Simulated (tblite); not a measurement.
**Run report: C3H11PSi2 (charge −1), geometry relaxation (part 3 of 4)**

Continued. System: C3H11PSi2, charge −1, multiplicity 2. Method: GFN2-xTB geometry optimisation, gas phase (tblite 0.8.0). It belongs to a series of runs on one base structure; here: electron added.

Geometry of the input (Å):
```
C  -3.0578  -0.9886  0.2795
C  -1.9569  -0.1287  -0.3074
C  -0.5976  -0.7620  0.0408
Si 0.8028  0.2616  -0.6610
Si 2.7410  -0.4908  0.1343
P  0.5361  2.3225  0.0660
H  -2.7005  -2.0219  0.4239
H  -3.4264  -0.5888  1.2507
H  -1.9506  0.8556  0.2364
H  -0.5987  -1.7423  -0.4712
H  -0.4788  -0.9386  1.1247
H  0.7489  0.2378  -2.1372
H  2.9136  0.0995  1.4659
H  2.7965  -1.9452  0.2922
H  3.7993  -0.1128  -0.8060
H  1.2680  3.2487  -0.7860
H  -0.8457  2.7059  0.1434
```

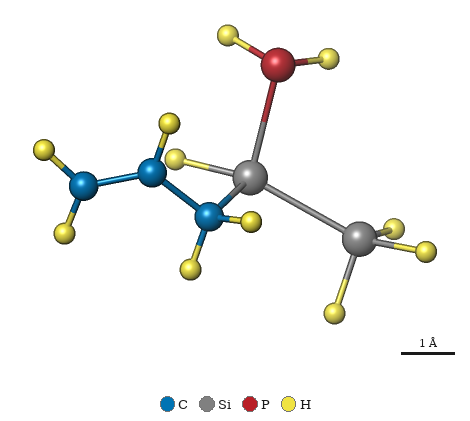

The geometry at step 90 of the log (ball-and-stick view, seen at a tilt).

**Trajectory as extended XYZ, continued**
```
17
Properties=species:S:1:pos:R:3:forces:R:3 step=70 energy=-492.92635
C    -2.9116   -0.9514    0.1307    0.1070   0.1240   0.0530
C    -1.8050   -0.3355    0.5396   -0.1930  -0.0060  -0.0110
C    -0.4344   -0.8384    0.4387   -0.0170   0.0250  -0.0430
Si    0.6442    0.3278   -0.7082    0.0530  -0.0230  -0.0670
Si    2.7431   -0.3132    0.2030    0.0100  -0.0780   0.1910
P     0.3215    2.4469    0.0824   -0.0340  -0.0300  -0.0740
H    -2.8889   -1.9452   -0.2921    0.0490   0.0160   0.0110
H    -3.8864   -0.4893    0.1932    0.0220   0.0050  -0.0140
H    -1.8710    0.6756    0.9402   -0.0650  -0.0670   0.0420
H    -0.4155   -1.8439    0.0134    0.0240  -0.0210   0.0150
H     0.0360   -0.8866    1.4252   -0.0360   0.0640  -0.0560
H    -0.4672    0.4337   -1.8213   -0.0530  -0.0580   0.0120
H     3.6587   -0.2760    1.4170   -0.0450  -0.0010  -0.0800
H     2.6424   -1.8003    0.0866    0.0360   0.0730  -0.0340
H     3.7598    0.0483   -0.8131    0.0730   0.0340  -0.0650
H     1.4058    2.9236   -0.6161   -0.0100   0.0160   0.0340
H    -0.5383    2.8358   -0.9302    0.0810  -0.0740   0.0850
17
Properties=species:S:1:pos:R:3:forces:R:3 step=73 energy=-492.93909
C    -2.9105   -0.9407    0.1125   -0.0650  -0.0630  -0.1790
C    -1.8226   -0.3460    0.5824    0.0740   0.0420   0.0090
C    -0.4457   -0.8334    0.4762   -0.0150   0.0570  -0.0280
Si    0.6344    0.3077   -0.7096    0.0340  -0.0330  -0.0240
Si    2.7391   -0.3256    0.2012    0.0350  -0.0110  -0.0440
P     0.3178    2.4346    0.0506   -0.0950   0.0140   0.0730
H    -2.8615   -1.9025   -0.3794    0.0070   0.0300   0.0370
H    -3.8848   -0.4770    0.1476   -0.0230  -0.0220   0.0510
H    -1.9198    0.6317    1.0456    0.0310   0.0440   0.0450
H    -0.4112   -1.8491    0.0718   -0.0060   0.0540   0.0470
H     0.0347   -0.8421    1.4577   -0.0210   0.0050  -0.0270
H    -0.4837    0.3914   -1.8129   -0.0540  -0.0500   0.0110
H     3.6639   -0.2915    1.3954    0.0010  -0.0080   0.0220
H     2.6781   -1.8089    0.0371    0.0170   0.0540  -0.0100
H     3.7424    0.0886   -0.8207    0.0090   0.0080   0.0120
H     1.4270    2.9517   -0.5775   -0.0060  -0.0730  -0.0330
H    -0.5044    2.8231   -0.9890    0.0780  -0.0480   0.0390
17
Properties=species:S:1:pos:R:3:forces:R:3 step=76 energy=-492.94514
C    -2.9069   -0.9329    0.0849    0.0850   0.0550  -0.0380
C    -1.8282   -0.3489    0.5974   -0.0660  -0.0630  -0.0320
C    -0.4492   -0.8266    0.4967    0.0330  -0.0240   0.0460
Si    0.6303    0.3009   -0.7012   -0.0560   0.0190  -0.0070
Si    2.7404   -0.3248    0.1962    0.0240   0.0860  -0.0430
P     0.2999    2.4375    0.0440    0.0770  -0.0200  -0.0040
H    -2.8467   -1.8776   -0.4379    0.0170   0.0570   0.0350
H    -3.8842   -0.4770    0.1333   -0.0270  -0.0270   0.0240
H    -1.9306    0.6062    1.1046   -0.0270   0.0450  -0.0080
H    -0.4054   -1.8492    0.1151   -0.0130   0.0220  -0.0510
H     0.0282   -0.8261    1.4788   -0.0060   0.0490   0.0140
H    -0.5043    0.3642   -1.7903   -0.0210  -0.0290  -0.0070
H     3.6713   -0.3042    1.3879   -0.0030  -0.0100   0.0030
H     2.6833   -1.7971    0.0035    0.0210  -0.0560  -0.0060
H     3.7287    0.1138   -0.8294    0.0290   0.0120   0.0240
H     1.4358    2.9293   -0.5644   -0.0470  -0.0770   0.0540
H    -0.4693    2.8247   -1.0302   -0.0190  -0.0390  -0.0040
17
Properties=species:S:1:pos:R:3:forces:R:3 step=79 energy=-492.94926
C    -2.9043   -0.9186    0.0644    0.0240   0.0610   0.0340
C    -1.8353   -0.3493    0.6106   -0.0130  -0.0200  -0.0040
C    -0.4526   -0.8201    0.5139    0.0010   0.0170   0.0170
Si    0.6209    0.2905   -0.7005   -0.0050   0.0360  -0.0150
Si    2.7439   -0.3232    0.1885   -0.0320  -0.0360  -0.0320
P     0.2930    2.4279    0.0386   -0.0320  -0.0570   0.0350
H    -2.8281   -1.8437   -0.4850   -0.0010  -0.0310  -0.0120
H    -3.8909   -0.4824    0.1312    0.0350  -0.0120  -0.0120
H    -1.9483    0.5907    1.1431   -0.0190   0.0380   0.0000
H    -0.4006   -1.8448    0.1415   -0.0150  -0.0010  -0.0190
H     0.0299   -0.7937    1.4916   -0.0220  -0.0080   0.0520
H    -0.5255    0.3352   -1.7752   -0.0140  -0.0040  -0.0350
H     3.6716   -0.3090    1.3843   -0.0120  -0.0090  -0.0190
H     2.7053   -1.8005   -0.0268    0.0130   0.0410   0.0200
H     3.7236    0.1316   -0.8321    0.0650   0.0390  -0.0040
H     1.4373    2.9154   -0.5422    0.0680  -0.0400   0.0010
H    -0.4469    2.8062   -1.0570   -0.0420  -0.0140  -0.0080
17
Properties=species:S:1:pos:R:3:forces:R:3 step=82 energy=-492.95198
C    -2.8996   -0.9097    0.0550   -0.0480  -0.0720   0.0390
C    -1.8380   -0.3465    0.6175    0.0560   0.0710   0.0130
C    -0.4539   -0.8143    0.5213   -0.0170   0.0160  -0.0040
Si    0.6160    0.2915   -0.7042    0.0190  -0.0430   0.0040
Si    2.7444   -0.3231    0.1795    0.0120   0.0050  -0.0240
P     0.2896    2.4196    0.0408    0.0080   0.0060  -0.0130
H    -2.8231   -1.8387   -0.4894    0.0270   0.0010  -0.0270
H    -3.8894   -0.4857    0.1257   -0.0100   0.0400  -0.0150
H    -1.9581    0.5917    1.1556    0.0020  -0.0100  -0.0280
H    -0.4032   -1.8381    0.1436   -0.0040   0.0140   0.0280
H     0.0251   -0.7857    1.5012   -0.0040  -0.0260   0.0130
H    -0.5328    0.3220   -1.7803   -0.0120   0.0100  -0.0150
H     3.6685   -0.3139    1.3789   -0.0170   0.0060  -0.0160
H     2.7157   -1.7990   -0.0313    0.0010   0.0180  -0.0110
H     3.7350    0.1438   -0.8310    0.0090   0.0130   0.0220
H     1.4435    2.9016   -0.5342   -0.0050  -0.0450   0.0230
H    -0.4467    2.7967   -1.0596   -0.0160  -0.0030   0.0120
17
Properties=species:S:1:pos:R:3:forces:R:3 step=84 energy=-492.95318
C    -2.8978   -0.9093    0.0542   -0.0220  -0.0650   0.0320
C    -1.8377   -0.3424    0.6170    0.0040   0.0190  -0.0080
C    -0.4543   -0.8109    0.5231    0.0110  -0.0120   0.0330
Si    0.6150    0.2898   -0.7054    0.0060  -0.0330   0.0070
Si    2.7456   -0.3201    0.1755    0.0120   0.0250   0.0040
P     0.2882    2.4157    0.0427    0.0130   0.0020  -0.0260
H    -2.8169   -1.8383   -0.4926    0.0060   0.0500   0.0050
H    -3.8869   -0.4828    0.1249   -0.0080   0.0110  -0.0310
H    -1.9621    0.5940    1.1556    0.0120   0.0100  -0.0190
H    -0.4053   -1.8345    0.1445   -0.0060   0.0070   0.0290
H     0.0205   -0.7870    1.5065    0.0000  -0.0100  -0.0280
H    -0.5390    0.3153   -1.7807    0.0040   0.0140  -0.0070
H     3.6681   -0.3146    1.3767   -0.0230   0.0100  -0.0150
H     2.7153   -1.7932   -0.0355    0.0050  -0.0200  -0.0220
H     3.7408    0.1495   -0.8284    0.0030   0.0140   0.0080
H     1.4474    2.8862   -0.5310   -0.0210  -0.0210   0.0190
H    -0.4479    2.7946   -1.0581    0.0030  -0.0020   0.0170
17
Properties=species:S:1:pos:R:3:forces:R:3 step=87 energy=-492.95424
C    -2.8995   -0.9103    0.0562    0.0120   0.0220   0.0010
C    -1.8408   -0.3414    0.6214   -0.0100  -0.0160  -0.0080
C    -0.4564   -0.8085    0.5305   -0.0040  -0.0070  -0.0060
Si    0.6135    0.2824   -0.7056   -0.0110   0.0030  -0.0070
Si    2.7465   -0.3189    0.1697   -0.0030  -0.0050   0.0050
P     0.2864    2.4088    0.0403   -0.0170  -0.0230   0.0150
H    -2.8108   -1.8266   -0.5085   -0.0100   0.0080   0.0210
H    -3.8882   -0.4801    0.1204    0.0060  -0.0140  -0.0220
H    -1.9696    0.5909    1.1649    0.0140   0.0180  -0.0060
H    -0.4054   -1.8333    0.1579   -0.0120  -0.0190   0.0190
H     0.0203   -0.7786    1.5116    0.0050  -0.0030   0.0070
H    -0.5420    0.3130   -1.7824    0.0070   0.0000   0.0070
H     3.6638   -0.3137    1.3719   -0.0050   0.0090   0.0090
H     2.7236   -1.7928   -0.0469    0.0090  -0.0030  -0.0220
H     3.7439    0.1609   -0.8266   -0.0020   0.0150  -0.0040
H     1.4510    2.8724   -0.5219    0.0080   0.0060  -0.0130
H    -0.4432    2.7878   -1.0640    0.0120   0.0080   0.0040
17
Properties=species:S:1:pos:R:3:forces:R:3 step=90 energy=-492.95477
C    -2.8980   -0.9074    0.0553   -0.0080   0.0230  -0.0210
C    -1.8416   -0.3406    0.6253    0.0150   0.0210   0.0050
C    -0.4575   -0.8089    0.5357   -0.0020  -0.0090  -0.0030
Si    0.6106    0.2785   -0.7060    0.0010  -0.0120  -0.0020
Si    2.7463   -0.3195    0.1662    0.0010  -0.0080  -0.0060
P     0.2829    2.4036    0.0405    0.0220   0.0070  -0.0090
H    -2.8078   -1.8181   -0.5157    0.0120  -0.0460   0.0100
H    -3.8880   -0.4818    0.1130   -0.0170   0.0260   0.0000
H    -1.9691    0.5926    1.1688    0.0050  -0.0040  -0.0060
H    -0.4077   -1.8358    0.1693   -0.0100  -0.0230   0.0030
H     0.0196   -0.7762    1.5164    0.0070   0.0060   0.0100
H    -0.5451    0.3084   -1.7809   -0.0020  -0.0020   0.0050
H     3.6601   -0.3134    1.3706    0.0000   0.0050   0.0090
H     2.7306   -1.7935   -0.0569    0.0100   0.0120  -0.0180
H     3.7444    0.1693   -0.8268   -0.0170   0.0090   0.0080
H     1.4511    2.8688   -0.5173   -0.0140  -0.0090   0.0130
H    -0.4376    2.7859   -1.0684   -0.0040   0.0060   0.0030
17
Properties=species:S:1:pos:R:3:forces:R:3 step=93 energy=-492.95596
C    -2.8930   -0.9008    0.0538   -0.0230   0.0020  -0.0180
C    -1.8372   -0.3312    0.6223   -0.0160  -0.0030   0.0010
C    -0.4572   -0.8134    0.5389   -0.0040  -0.0190   0.0390
Si    0.6066    0.2699   -0.7103    0.0280  -0.0200   0.0270
Si    2.7459   -0.3205    0.1628   -0.0100   0.0090  -0.0130
P     0.2804    2.3915    0.0448    0.0360   0.0210  -0.0020
H    -2.8009   -1.8220   -0.5008    0.0090  -0.0310   0.0100
H    -3.8840   -0.4752    0.0972   -0.0020   0.0400   0.0090
H    -1.9604    0.6104    1.1531    0.0130  -0.0220  -0.0160
H    -0.4192   -1.8442    0.1788    0.0010   0.0130   0.0030
H     0.0179   -0.7822    1.5225    0.0000   0.0210  -0.0430
H    -0.5527    0.3022   -1.7774   -0.0100  -0.0050  -0.0090
H     3.6515   -0.3072    1.3730    0.0000  -0.0120   0.0040
H     2.7421   -1.7912   -0.0752    0.0180   0.0000  -0.0020
H     3.7456    0.1806   -0.8218   -0.0160   0.0160   0.0010
H     1.4474    2.8582   -0.5136   -0.0060  -0.0060   0.0190
H    -0.4400    2.7872   -1.0589   -0.0190  -0.0040  -0.0090
17
Properties=species:S:1:pos:R:3:forces:R:3 step=96 energy=-492.95690
C    -2.8942   -0.8966    0.0504    0.0050  -0.0070   0.0160
C    -1.8388   -0.3280    0.6218   -0.0110  -0.0340  -0.0100
C    -0.4607   -0.8166    0.5432   -0.0060   0.0120  -0.0170
Si    0.6063    0.2597   -0.7115    0.0010   0.0090   0.0090
Si    2.7451   -0.3225    0.1589   -0.0060   0.0020   0.0030
P     0.2826    2.3822    0.0460   -0.0080   0.0000   0.0250
H    -2.7982   -1.8272   -0.4899   -0.0270   0.0150   0.0040
H    -3.8833   -0.4643    0.0869    0.0170   0.0040  -0.0040
H    -1.9592    0.6157    1.1481    0.0100   0.0010  -0.0200
H    -0.4260   -1.8495    0.1898    0.0050   0.0060   0.0070
H     0.0200   -0.7753    1.5220   -0.0060   0.0050   0.0050
H    -0.5527    0.3018   -1.7804   -0.0110  -0.0180   0.0000
H     3.6441   -0.3029    1.3740    0.0040  -0.0240   0.0000
H     2.7578   -1.7917   -0.0905    0.0200   0.0050   0.0070
H     3.7437    0.1940   -0.8177   -0.0110   0.0220  -0.0070
H     1.4488    2.8495   -0.5085    0.0230   0.0090  -0.0110
H    -0.4422    2.7835   -1.0537    0.0020  -0.0100  -0.0050
17
Properties=species:S:1:pos:R:3:forces:R:3 step=99 energy=-492.95760
C    -2.8960   -0.8950    0.0497   -0.0230  -0.0220   0.0070
C    -1.8414   -0.3292    0.6228    0.0520   0.0410  -0.0130
C    -0.4643   -0.8178    0.5455    0.0220  -0.0030  -0.0060
Si    0.6057    0.2541   -0.7102   -0.0250   0.0130  -0.0160
Si    2.7441   -0.3218    0.1557    0.0150  -0.0020   0.0200
P     0.2850    2.3763    0.0501    0.0060   0.0200  -0.0270
H    -2.8008   -1.8280   -0.4848   -0.0330  -0.0080  -0.0100
H    -3.8820   -0.4576    0.0799   -0.0130   0.0060  -0.0010
H    -1.9552    0.6200    1.1402   -0.0170   0.0050  -0.0050
H    -0.4308   -1.8526    0.1998    0.0160  -0.0150  -0.0090
H     0.0186   -0.7699    1.5224   -0.0070   0.0000   0.0280
H    -0.5544    0.2937   -1.7820   -0.0020  -0.0100   0.0100
H     3.6400   -0.3057    1.3742    0.0050  -0.0170  -0.0090
H     2.7715   -1.7892   -0.1017    0.0140   0.0000   0.0010
H     3.7403    0.2100   -0.8161   -0.0160   0.0180   0.0030
H     1.4527    2.8453   -0.5054   -0.0100  -0.0070   0.0060
H    -0.4402    2.7794   -1.0510    0.0160  -0.0180   0.0230
17
Properties=species:S:1:pos:R:3:forces:R:3 step=102 energy=-492.95892
C    -2.8984   -0.8940    0.0524   -0.0180   0.0080   0.0010
C    -1.8386   -0.3255    0.6139    0.0160   0.0590  -0.0310
C    -0.4649   -0.8232    0.5464    0.0060  -0.0190   0.0460
Si    0.6022    0.2452   -0.7114   -0.0020  -0.0040  -0.0080
Si    2.7435   -0.3177    0.1553    0.0130  -0.0190  -0.0070
P     0.2915    2.3653    0.0594    0.0180  -0.0030  -0.0160
H    -2.8158   -1.8385   -0.4646   -0.0200  -0.0010   0.0090
H    -3.8779   -0.4411    0.0687   -0.0180  -0.0060   0.0070
H    -1.9433    0.6394    1.1056   -0.0250  -0.0260  -0.0020
H    -0.4391   -1.8625    0.2120    0.0400   0.0080  -0.0030
H     0.0142   -0.7654    1.5261   -0.0150  -0.0170  -0.0100
H    -0.5619    0.2796   -1.7800    0.0080   0.0090   0.0040
H     3.6343   -0.3125    1.3755    0.0200   0.0040   0.0040
H     2.7980   -1.7800   -0.1226    0.0030  -0.0120  -0.0080
H     3.7304    0.2428   -0.8096   -0.0050   0.0190   0.0140
H     1.4578    2.8294   -0.5027   -0.0160   0.0000   0.0060
H    -0.4389    2.7707   -1.0352   -0.0040   0.0010  -0.0060
17
Properties=species:S:1:pos:R:3:forces:R:3 step=105 energy=-492.95983
C    -2.9036   -0.8926    0.0526    0.0010   0.0150  -0.0090
C    -1.8392   -0.3230    0.6061   -0.0280  -0.0320   0.0110
C    -0.4663   -0.8258    0.5504   -0.0170   0.0200  -0.0240
Si    0.6014    0.2381   -0.7122    0.0210  -0.0150   0.0070
Si    2.7442   -0.3187    0.1540    0.0090  -0.0150  -0.0030
P     0.2974    2.3577    0.0611   -0.0100  -0.0210   0.0200
H    -2.8310   -1.8415   -0.4579   -0.0010   0.0070   0.0080
H    -3.8801   -0.4320    0.0651   -0.0050  -0.0090   0.0120
H    -1.9474    0.6404    1.0974    0.0020   0.0190  -0.0070
H    -0.4371   -1.8672    0.2231    0.0230   0.0110   0.0040
H     0.0119   -0.7567    1.5287   -0.0200  -0.0230   0.0180
H    -0.5591    0.2757   -1.7813   -0.0050   0.0090   0.0000
H     3.6343   -0.3165    1.3749    0.0220   0.0070   0.0040
H     2.8169   -1.7773   -0.1376    0.0020  -0.0140  -0.0140
H     3.7216    0.2681   -0.8043    0.0060   0.0140   0.0130
H     1.4630    2.8196   -0.5000    0.0120   0.0130  -0.0140
H    -0.4340    2.7637   -1.0311   -0.0120   0.0140  -0.0250
17
Properties=species:S:1:pos:R:3:forces:R:3 step=108 energy=-492.96069
C    -2.9109   -0.8895    0.0531   -0.0030  -0.0140  -0.0050
C    -1.8431   -0.3205    0.5997    0.0000  -0.0200   0.0170
C    -0.4710   -0.8267    0.5526    0.0100   0.0020  -0.0130
Si    0.6040    0.2268   -0.7123    0.0070  -0.0020   0.0110
Si    2.7472   -0.3222    0.1513    0.0090   0.0040   0.0260
P     0.3048    2.3450    0.0655   -0.0060   0.0200  -0.0300
H    -2.8471   -1.8467   -0.4422    0.0100  -0.0050  -0.0050
H    -3.8845   -0.4239    0.0618   -0.0170   0.0050   0.0110
H    -1.9475    0.6504    1.0773    0.0090   0.0190  -0.0020
H    -0.4351   -1.8703    0.2341   -0.0240  -0.0050  -0.0150
H     0.0037   -0.7554    1.5327   -0.0250   0.0090   0.0170
H    -0.5543    0.2667   -1.7837   -0.0060   0.0120   0.0000
H     3.6360   -0.3192    1.3752    0.0140  -0.0030  -0.0110
H     2.8398   -1.7755   -0.1594    0.0140  -0.0100  -0.0160
H     3.7141    0.3012   -0.7941    0.0130   0.0000   0.0070
H     1.4686    2.8122   -0.4994   -0.0120  -0.0060   0.0000
H    -0.4318    2.7596   -1.0231    0.0070  -0.0050   0.0080
```

Run time: the GFN2-xTB geometry optimisation behind this (17 atoms in its input) needed 1.3 s of wall time on one thread of Arm Neoverse V1, with a peak memory of 0.17 GiB. The host was shared with other jobs, which can slow a run.
